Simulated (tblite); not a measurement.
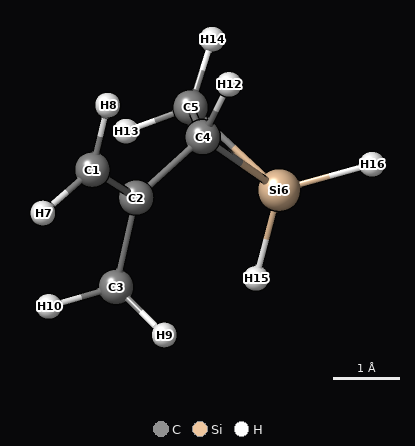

*The structure as given in the input (ball-and-stick view, seen at a tilt; atoms are numbered from 1 in the order of the input).*

Bond lengths as drawn: C–C 1.33 to 1.54 Å, C–H 1.08 to 1.13 Å, C–Si 1.85 to 1.87 Å and H–Si 1.47 to 1.48 Å.

**Run report: C₅H₁₀Si, geometry relaxation (part 1 of 2)**

System: C₅H₁₀Si.
Method: GFN2-xTB geometry optimisation, gas phase (tblite 0.8.0).

It belongs to a series of runs on one base structure; here: constitutional isomer.

Input:
```
{"job": {"kind": "relax", "xc": "GFN2-xTB", "basis": "xTB"}, "charge": 0, "multiplicity": 1}
C     -1.635600     0.494500    -1.321900
C     -0.794400     0.206000    -0.331200
C     -1.345800    -0.284000     0.973900
C      0.650800     0.385700    -0.592400
C      1.567900    -0.840200    -0.463800
Si     1.723200     0.357200     0.939400
H     -2.715600     0.379800    -1.160600
H     -1.228800     0.853700    -2.260000
H     -1.441700     0.578000     1.667100
H     -2.375500    -0.684900     0.777300
H     -0.692300    -1.031600     1.438800
H      0.956300     1.038800    -1.412700
H      0.976200    -1.779700    -0.281400
H      2.424500    -0.887000    -1.169800
H      1.120100    -0.125800     2.196200
H      2.802900     1.348400     0.989600
```

The first line tells a small driver script what to run in tblite; the rest is the geometry in Å.

Launch command:
```bash
OMP_NUM_THREADS=1 python <driver script> task.json out
```

Log:
```
step      E/eV     max force
  0    -474.43855    1.571
  1    -474.55985    0.759
  2    -474.62767    0.922
  3    -474.67439    0.649
  4    -474.70760    0.431
  5    -474.72659    0.376
  6    -474.74952    0.451
  7    -474.76603    0.288
  8    -474.77576    0.283
  9    -474.78481    0.247
 10    -474.79555    0.306
 11    -474.80570    0.285
 12    -474.81172    0.169
 13    -474.81434    0.140
 14    -474.81627    0.127
 15    -474.81840    0.136
 16    -474.82059    0.138
 17    -474.82288    0.123
 18    -474.82533    0.134
 19    -474.82796    0.135
 20    -474.83076    0.123
 21    -474.83369    0.151
 22    -474.83657    0.130
 23    -474.83899    0.109
 24    -474.84056    0.074
 25    -474.84148    0.066
 26    -474.84221    0.063
 27    -474.84295    0.070
 28    -474.84368    0.072
 29    -474.84434    0.057
 30    -474.84498    0.054
 31    -474.84564    0.064
 32    -474.84624    0.057
 33    -474.84667    0.049
 34    -474.84696    0.049
 35    -474.84726    0.049
 36    -474.84762    0.056
 37    -474.84801    0.048
 38    -474.84838    0.054
 39    -474.84875    0.047
 40    -474.84918    0.053
 41    -474.84979    0.065
 42    -474.85065    0.084
 43    -474.85178    0.104
 44    -474.85313    0.105
 45    -474.85463    0.112
 46    -474.85624    0.118
 47    -474.85803    0.127
 48    -474.85999    0.116
 49    -474.86168    0.094
 50    -474.86272    0.065
 51    -474.86339    0.063
 52    -474.86406    0.069
 53    -474.86378    0.182
 54    -474.86571    0.108
 55    -474.86685    0.086
 56    -474.86817    0.277
 57    -474.86980    0.063
 58    -474.87097    0.069
 59    -474.86355    0.484
 60    -474.87213    0.074
 61    -474.87297    0.076
 62    -474.87063    0.420
 63    -474.87557    0.063
 64    -474.87686    0.070
 65    -474.87717    0.297
 66    -474.87962    0.065
 67    -474.88027    0.060
 68    -474.88121    0.063
 69    -474.88154    0.057
 70    -474.88223    0.057
 71    -474.88278    0.068
 72    -474.88335    0.069
 73    -474.88393    0.067
 74    -474.88456    0.057
 75    -474.88496    0.044
 76    -474.88519    0.072
 77    -474.88537    0.037
 78    -474.88553    0.021
 79    -474.88567    0.017
 80    -474.88579    0.019
 81    -474.88585    0.018
 82    -474.88590    0.018
 83    -474.88595    0.017
 84    -474.88599    0.014
 85    -474.88604    0.014
 86    -474.88607    0.011
 87    -474.88609    0.010
```

Trajectory as extended XYZ (Å, eV, eV/Å), 30 of the 88 frames kept, from step=0 to step=87:
```
16
Properties=species:S:1:pos:R:3:forces:R:3 step=0 energy=-474.43855
C    -1.6356    0.4945   -1.3219   -0.3550  -0.0240   0.2170
C    -0.7944    0.2060   -0.3312   -0.1560   0.0540  -1.1450
C    -1.3458   -0.2840    0.9739   -0.4620   0.1310   0.0320
C     0.6508    0.3857   -0.5924   -0.0220   0.1770   0.3840
C     1.5679   -0.8402   -0.4638   -0.0600  -1.2020  -0.2600
Si    1.7232    0.3572    0.9394    0.6910   0.5090   1.3160
H    -2.7156    0.3798   -1.1606    0.6060   0.2210  -0.4880
H    -1.2288    0.8537   -2.2600   -0.5210  -0.0530   0.1110
H    -1.4417    0.5780    1.6671    0.0620  -0.5180  -0.2810
H    -2.3755   -0.6849    0.7773    1.0110   0.1940   0.4170
H    -0.6923   -1.0316    1.4388   -0.5100   0.0850  -0.1770
H     0.9563    1.0388   -1.4127   -0.5580  -0.1090   0.1710
H     0.9762   -1.7797   -0.2814    1.0760   0.7990  -0.4780
H     2.4245   -0.8870   -1.1698   -1.0470  -0.3240   0.3650
H     1.1201   -0.1258    2.1962    0.3850   0.3600  -0.2350
H     2.8029    1.3484    0.9896   -0.1390  -0.3030   0.0520
16
Properties=species:S:1:pos:R:3:forces:R:3 step=3 energy=-474.67439
C    -1.6453    0.5000   -1.3280   -0.1040   0.0980  -0.3260
C    -0.7986    0.1999   -0.3669    0.3740  -0.1470   0.5090
C    -1.3460   -0.2739    0.9584    0.2570   0.0230  -0.2490
C     0.6586    0.3857   -0.5570   -0.2630   0.1290   0.0580
C     1.5662   -0.8498   -0.4493    0.0850   0.4310   0.4090
Si    1.7523    0.3638    0.9790    0.0910  -0.1360  -0.1790
H    -2.7002    0.3923   -1.1911   -0.2690   0.0490  -0.1790
H    -1.2658    0.8533   -2.2611   -0.1780   0.1570  -0.4080
H    -1.4380    0.5550    1.6545    0.0780   0.1620   0.0240
H    -2.3323   -0.6808    0.8011   -0.2820  -0.1560   0.0150
H    -0.7249   -1.0280    1.4259    0.0320  -0.1600  -0.0670
H     0.9195    1.0311   -1.3991   -0.2180  -0.0850   0.2310
H     1.0287   -1.7621   -0.3072    0.0100  -0.4590   0.0250
H     2.3682   -0.9117   -1.1600   -0.0140  -0.1210  -0.3000
H     1.1428   -0.1035    2.1946    0.0920   0.1100   0.3670
H     2.8069    1.3379    0.9949    0.3110   0.1010   0.0690
16
Properties=species:S:1:pos:R:3:forces:R:3 step=6 energy=-474.74952
C    -1.6444    0.5061   -1.3452   -0.1640   0.0230  -0.1490
C    -0.7988    0.1959   -0.3702   -0.2640   0.0870  -0.0900
C    -1.3380   -0.2753    0.9435   -0.2920  -0.1410   0.2040
C     0.6467    0.3934   -0.5258    0.0710  -0.1380   0.0640
C     1.5733   -0.8389   -0.4180   -0.0290  -0.3530  -0.2800
Si    1.7773    0.3626    0.9920    0.0160   0.1360   0.1560
H    -2.7147    0.4035   -1.2253    0.1500   0.0010  -0.0610
H    -1.3034    0.8692   -2.3013   -0.0300   0.0200   0.0320
H    -1.4246    0.5581    1.6462    0.1110  -0.0190  -0.0900
H    -2.3345   -0.6905    0.8127   -0.0900   0.0290  -0.0440
H    -0.7332   -1.0442    1.4114    0.1490  -0.0560  -0.0860
H     0.8806    1.0247   -1.3738    0.0530   0.1050   0.0070
H     1.0614   -1.7886   -0.3133    0.0250   0.0510   0.2070
H     2.3340   -0.9311   -1.1825   -0.0240   0.1500  -0.0460
H     1.1680   -0.0775    2.2330    0.1880   0.1480   0.1300
H     2.8428    1.3416    1.0054    0.1290  -0.0440   0.0450
16
Properties=species:S:1:pos:R:3:forces:R:3 step=9 energy=-474.78481
C    -1.6530    0.5111   -1.3665    0.0150  -0.0060   0.0690
C    -0.8225    0.1999   -0.3757    0.0430  -0.0920  -0.0120
C    -1.3560   -0.2896    0.9465    0.0480   0.0360  -0.1950
C     0.6387    0.3834   -0.5061   -0.1010  -0.0590  -0.0700
C     1.5741   -0.8528   -0.4190   -0.0590   0.1720   0.0630
Si    1.7909    0.3690    1.0023   -0.0330  -0.0720  -0.1410
H    -2.7179    0.4086   -1.2517   -0.0760  -0.0340  -0.0180
H    -1.3254    0.8827   -2.3248    0.0910  -0.0060   0.1130
H    -1.4052    0.5586    1.6342   -0.0090  -0.1340   0.0070
H    -2.3550   -0.6955    0.8151   -0.0570   0.0220   0.0660
H    -0.7224   -1.0587    1.3907   -0.0820   0.0900  -0.1410
H     0.8660    1.0299   -1.3520    0.1000  -0.0280   0.1190
H     1.0781   -1.8063   -0.2896    0.0020   0.0520   0.1440
H     2.3159   -0.9246   -1.2050   -0.0410   0.0860   0.0310
H     1.2061   -0.0445    2.2733    0.2050   0.1320  -0.0410
H     2.8799    1.3378    1.0169   -0.0460  -0.1600   0.0040
16
Properties=species:S:1:pos:R:3:forces:R:3 step=12 energy=-474.81172
C    -1.6643    0.5145   -1.3765    0.0000  -0.0140   0.0130
C    -0.8410    0.1912   -0.3869    0.0520  -0.0370  -0.0070
C    -1.3722   -0.2990    0.9267    0.0590   0.0050  -0.0210
C     0.6199    0.3671   -0.4988   -0.0250   0.1650   0.0270
C     1.5657   -0.8510   -0.4184    0.0310   0.0790   0.1260
Si    1.7966    0.3685    0.9953   -0.0400   0.0060  -0.0630
H    -2.7278    0.4070   -1.2758   -0.1410  -0.0290   0.0130
H    -1.3266    0.8928   -2.3237    0.1220   0.0410  -0.0370
H    -1.3900    0.5376    1.6243   -0.0620   0.0140   0.0690
H    -2.3791   -0.6941    0.8262   -0.0090   0.0050   0.0020
H    -0.7236   -1.0599    1.3508   -0.0520  -0.1230  -0.0350
H     0.8719    1.0327   -1.3188    0.0300  -0.0040  -0.0340
H     1.0934   -1.8075   -0.2447   -0.0080  -0.0080   0.0060
H     2.2935   -0.9036   -1.2166   -0.0170  -0.0560   0.0130
H     1.2723    0.0045    2.3000    0.0470  -0.0010   0.0160
H     2.9037    1.3081    1.0257    0.0140  -0.0430  -0.0890
16
Properties=species:S:1:pos:R:3:forces:R:3 step=15 energy=-474.81840
C    -1.6687    0.5138   -1.3787   -0.0190  -0.0040  -0.0320
C    -0.8425    0.1881   -0.3908   -0.0610   0.0860   0.0180
C    -1.3715   -0.3010    0.9229   -0.0490  -0.0360   0.0610
C     0.6159    0.3781   -0.4950    0.0340  -0.0390  -0.0160
C     1.5654   -0.8453   -0.4095   -0.0420  -0.0420  -0.0590
Si    1.7941    0.3726    0.9928    0.0080   0.0880   0.1030
H    -2.7388    0.4037   -1.2797    0.1050  -0.0040  -0.0380
H    -1.3144    0.8975   -2.3225   -0.0090  -0.0100   0.0600
H    -1.3935    0.5321    1.6288    0.0090  -0.0500   0.0010
H    -2.3822   -0.6920    0.8281    0.0170   0.0150  -0.0360
H    -0.7306   -1.0735    1.3391   -0.0290  -0.0700  -0.0070
H     0.8771    1.0343   -1.3182   -0.0030   0.0330  -0.0510
H     1.0956   -1.8049   -0.2352   -0.0210   0.0520   0.0100
H     2.2861   -0.9056   -1.2148   -0.0120  -0.0270   0.0410
H     1.2907    0.0138    2.3055    0.0080  -0.0130   0.0360
H     2.9097    1.2973    1.0159    0.0630   0.0220  -0.0900
16
Properties=species:S:1:pos:R:3:forces:R:3 step=18 energy=-474.82533
C    -1.6733    0.5125   -1.3848    0.1070   0.0170   0.0790
C    -0.8514    0.1964   -0.3898    0.0830   0.0000   0.0760
C    -1.3764   -0.3102    0.9234    0.0040  -0.0040  -0.0720
C     0.6123    0.3877   -0.4923   -0.0180  -0.0380  -0.0160
C     1.5586   -0.8387   -0.4013   -0.0290   0.0580   0.0360
Si    1.7920    0.3895    0.9993    0.0190  -0.0170  -0.0650
H    -2.7416    0.3981   -1.2939    0.0550  -0.0060  -0.0580
H    -1.3005    0.9047   -2.3165   -0.0630  -0.0010  -0.0070
H    -1.3946    0.5166    1.6363    0.0600  -0.0900   0.0350
H    -2.3896   -0.6886    0.8242   -0.0490  -0.0130  -0.0450
H    -0.7446   -1.1037    1.3197   -0.0410   0.0550  -0.0060
H     0.8816    1.0404   -1.3211   -0.0660  -0.0340   0.0570
H     1.0933   -1.7971   -0.2175   -0.0820   0.0260   0.0220
H     2.2748   -0.9119   -1.2087    0.0130   0.0100   0.0330
H     1.3197    0.0268    2.3237   -0.0160   0.0080  -0.0040
H     2.9321    1.2865    0.9877    0.0220   0.0290  -0.0640
16
Properties=species:S:1:pos:R:3:forces:R:3 step=21 energy=-474.83369
C    -1.6643    0.5148   -1.3814    0.0060   0.0520  -0.0210
C    -0.8510    0.2067   -0.3790    0.0200  -0.0950  -0.0430
C    -1.3848   -0.3227    0.9172   -0.0090  -0.0100   0.0160
C     0.6089    0.3944   -0.4890    0.0260   0.0890   0.1190
C     1.5463   -0.8279   -0.3888    0.0590  -0.0510   0.0690
Si    1.7943    0.4100    1.0018    0.0710  -0.0440  -0.0430
H    -2.7313    0.3898   -1.3187   -0.0260  -0.0230   0.0370
H    -1.2928    0.9126   -2.3081    0.0320   0.0420  -0.0780
H    -1.3862    0.4818    1.6524    0.0270  -0.0210   0.0720
H    -2.4035   -0.6849    0.8101   -0.0320   0.0130  -0.0520
H    -0.7678   -1.1328    1.2972    0.0260  -0.0170   0.0050
H     0.8760    1.0437   -1.3190   -0.0540  -0.0030   0.0190
H     1.0752   -1.7801   -0.1939   -0.0910  -0.0150   0.0250
H     2.2634   -0.9182   -1.1931    0.0150   0.0230   0.0070
H     1.3501    0.0430    2.3401   -0.0040   0.0590  -0.1100
H     2.9599    1.2786    0.9408   -0.0650  -0.0010  -0.0210
16
Properties=species:S:1:pos:R:3:forces:R:3 step=24 energy=-474.84056
C    -1.6548    0.5227   -1.3812   -0.0340  -0.0110  -0.0600
C    -0.8489    0.2064   -0.3739   -0.0590   0.0340  -0.0290
C    -1.3928   -0.3352    0.9133    0.0000  -0.0230   0.0300
C     0.6090    0.4079   -0.4731    0.0030  -0.0440   0.0020
C     1.5407   -0.8245   -0.3707   -0.0290  -0.0510  -0.0390
Si    1.8066    0.4224    1.0000    0.0600  -0.0160   0.0380
H    -2.7224    0.3799   -1.3354    0.0280  -0.0020   0.0610
H    -1.2828    0.9244   -2.3088    0.0410   0.0230   0.0170
H    -1.3755    0.4468    1.6746   -0.0170  -0.0140  -0.0200
H    -2.4182   -0.6793    0.7912    0.0400   0.0360   0.0060
H    -0.7861   -1.1603    1.2781    0.0050  -0.0550  -0.0160
H     0.8639    1.0462   -1.3141    0.0140   0.0260   0.0170
H     1.0475   -1.7658   -0.1708   -0.0060   0.0020   0.0020
H     2.2548   -0.9216   -1.1773   -0.0180  -0.0190   0.0110
H     1.3744    0.0648    2.3403   -0.0250   0.0580  -0.0300
H     2.9769    1.2739    0.8963   -0.0020   0.0550   0.0100
16
Properties=species:S:1:pos:R:3:forces:R:3 step=27 energy=-474.84295
C    -1.6547    0.5240   -1.3872    0.0420  -0.0170   0.0540
C    -0.8537    0.2086   -0.3750    0.0570   0.0020   0.0390
C    -1.3948   -0.3424    0.9120    0.0270   0.0050  -0.0470
C     0.6071    0.4081   -0.4667   -0.0080   0.0010  -0.0270
C     1.5354   -0.8268   -0.3667   -0.0190   0.0310   0.0060
Si    1.8174    0.4236    0.9997   -0.0150  -0.0100  -0.0600
H    -2.7200    0.3765   -1.3360   -0.0150   0.0130   0.0000
H    -1.2747    0.9328   -2.3088   -0.0060   0.0060   0.0220
H    -1.3727    0.4328    1.6793    0.0070  -0.0110  -0.0120
H    -2.4219   -0.6740    0.7868   -0.0170  -0.0120   0.0160
H    -0.7920   -1.1768    1.2661   -0.0250  -0.0050  -0.0310
H     0.8619    1.0497   -1.3067    0.0240  -0.0060   0.0290
H     1.0386   -1.7634   -0.1596   -0.0010  -0.0310  -0.0070
H     2.2481   -0.9248   -1.1731   -0.0140  -0.0460  -0.0180
H     1.3839    0.0834    2.3407   -0.0360   0.0330   0.0270
H     2.9848    1.2776    0.8837    0.0000   0.0470   0.0090
16
Properties=species:S:1:pos:R:3:forces:R:3 step=30 energy=-474.84498
C    -1.6492    0.5235   -1.3850   -0.0140   0.0310   0.0230
C    -0.8501    0.2116   -0.3711    0.0050  -0.0320  -0.0100
C    -1.3937   -0.3482    0.9078   -0.0320  -0.0110   0.0280
C     0.6078    0.4086   -0.4644    0.0380   0.0340   0.0180
C     1.5284   -0.8287   -0.3647    0.0410  -0.0350   0.0040
Si    1.8261    0.4244    0.9949   -0.0250   0.0340   0.0240
H    -2.7152    0.3756   -1.3336    0.0090   0.0160  -0.0140
H    -1.2684    0.9399   -2.3032   -0.0170  -0.0060   0.0230
H    -1.3694    0.4184    1.6828    0.0340   0.0030   0.0120
H    -2.4242   -0.6701    0.7834   -0.0210  -0.0170  -0.0120
H    -0.8009   -1.1922    1.2539    0.0040  -0.0070  -0.0180
H     0.8635    1.0528   -1.2997    0.0350   0.0080  -0.0410
H     1.0283   -1.7636   -0.1544    0.0050  -0.0080   0.0040
H     2.2409   -0.9365   -1.1700   -0.0140  -0.0320  -0.0370
H     1.3808    0.1027    2.3391   -0.0040   0.0340  -0.0170
H     2.9876    1.2910    0.8727   -0.0430  -0.0100   0.0120
16
Properties=species:S:1:pos:R:3:forces:R:3 step=33 energy=-474.84667
C    -1.6462    0.5270   -1.3798   -0.0210   0.0280  -0.0190
C    -0.8465    0.2101   -0.3686   -0.0310   0.0160  -0.0110
C    -1.3961   -0.3550    0.9058    0.0030  -0.0120   0.0170
C     0.6116    0.4121   -0.4613   -0.0060  -0.0420  -0.0250
C     1.5276   -0.8325   -0.3614    0.0190   0.0000  -0.0030
Si    1.8296    0.4290    0.9925   -0.0050  -0.0010   0.0270
H    -2.7120    0.3773   -1.3346    0.0040   0.0090   0.0080
H    -1.2654    0.9462   -2.2957    0.0000   0.0140  -0.0100
H    -1.3614    0.4055    1.6868    0.0220  -0.0200   0.0100
H    -2.4299   -0.6692    0.7800    0.0180   0.0100  -0.0110
H    -0.8086   -1.2073    1.2390    0.0060  -0.0170   0.0170
H     0.8704    1.0556   -1.2975    0.0030  -0.0260  -0.0240
H     1.0221   -1.7652   -0.1474    0.0150   0.0380   0.0160
H     2.2314   -0.9513   -1.1736   -0.0030  -0.0050  -0.0030
H     1.3801    0.1262    2.3387   -0.0060   0.0130   0.0030
H     2.9858    1.3002    0.8657   -0.0180  -0.0070   0.0080
16
Properties=species:S:1:pos:R:3:forces:R:3 step=36 energy=-474.84762
C    -1.6474    0.5332   -1.3795    0.0190  -0.0040   0.0130
C    -0.8486    0.2107   -0.3690    0.0340  -0.0070   0.0020
C    -1.3967   -0.3606    0.9052    0.0390   0.0070  -0.0390
C     0.6116    0.4088   -0.4626   -0.0180   0.0090  -0.0090
C     1.5297   -0.8333   -0.3590   -0.0160   0.0250   0.0040
Si    1.8296    0.4317    0.9933   -0.0210  -0.0070  -0.0440
H    -2.7118    0.3800   -1.3357   -0.0300   0.0220   0.0050
H    -1.2639    0.9527   -2.2937   -0.0060   0.0230  -0.0160
H    -1.3531    0.3946    1.6906    0.0060  -0.0200   0.0090
H    -2.4320   -0.6675    0.7772    0.0080   0.0060   0.0090
H    -0.8123   -1.2185    1.2314   -0.0070  -0.0040   0.0030
H     0.8745    1.0525   -1.2987   -0.0230  -0.0440  -0.0030
H     1.0216   -1.7614   -0.1385    0.0020  -0.0150   0.0270
H     2.2253   -0.9593   -1.1768    0.0230   0.0060   0.0100
H     1.3821    0.1428    2.3414   -0.0200  -0.0090   0.0260
H     2.9839    1.3025    0.8631    0.0080   0.0130   0.0020
16
Properties=species:S:1:pos:R:3:forces:R:3 step=39 energy=-474.84875
C    -1.6462    0.5408   -1.3765   -0.0100  -0.0140  -0.0050
C    -0.8454    0.2107   -0.3696   -0.0050  -0.0210  -0.0180
C    -1.3912   -0.3658    0.9024   -0.0110  -0.0080   0.0070
C     0.6126    0.4050   -0.4672    0.0150   0.0210   0.0090
C     1.5311   -0.8342   -0.3581   -0.0170  -0.0320   0.0070
Si    1.8268    0.4339    0.9909    0.0010   0.0280   0.0150
H    -2.7120    0.3882   -1.3315    0.0090   0.0350   0.0060
H    -1.2640    0.9625   -2.2916   -0.0180   0.0100   0.0240
H    -1.3423    0.3800    1.6969    0.0070   0.0050  -0.0140
H    -2.4289   -0.6638    0.7738   -0.0010   0.0030   0.0130
H    -0.8166   -1.2309    1.2273    0.0130  -0.0060  -0.0360
H     0.8761    1.0418   -1.3060   -0.0130   0.0070  -0.0410
H     1.0201   -1.7582   -0.1285    0.0080  -0.0410   0.0220
H     2.2242   -0.9698   -1.1773    0.0170   0.0220   0.0350
H     1.3715    0.1572    2.3419    0.0000  -0.0090  -0.0250
H     2.9765    1.3117    0.8618    0.0050   0.0020   0.0020
16
Properties=species:S:1:pos:R:3:forces:R:3 step=42 energy=-474.85065
C    -1.6468    0.5491   -1.3731   -0.0250   0.0180  -0.0080
C    -0.8414    0.2061   -0.3741   -0.0510   0.0330   0.0180
C    -1.3832   -0.3750    0.8973   -0.0390  -0.0200   0.0340
C     0.6148    0.4023   -0.4746   -0.0040  -0.0710  -0.0440
C     1.5298   -0.8395   -0.3531    0.0320  -0.0060   0.0650
Si    1.8208    0.4424    0.9876    0.0270   0.0100   0.0210
H    -2.7141    0.4099   -1.3240    0.0120   0.0060   0.0170
H    -1.2688    0.9811   -2.2850   -0.0030   0.0020   0.0140
H    -1.3237    0.3593    1.7021    0.0250   0.0210  -0.0400
H    -2.4252   -0.6580    0.7734   -0.0210  -0.0140   0.0030
H    -0.8192   -1.2507    1.2121    0.0200  -0.0070  -0.0480
H     0.8751    1.0240   -1.3258    0.0040   0.0180  -0.0110
H     1.0225   -1.7635   -0.1066    0.0300   0.0210  -0.0350
H     2.2270   -0.9794   -1.1696   -0.0180   0.0010   0.0730
H     1.3568    0.1765    2.3397    0.0100  -0.0030  -0.0570
H     2.9680    1.3245    0.8623    0.0020  -0.0070  -0.0020
```

The GFN2-xTB geometry optimisation behind this (16 atoms in its input) took 0.88 s on one thread of Arm Neoverse N1, with a peak memory of 0.18 GiB. The host was shared, so the time is rough.
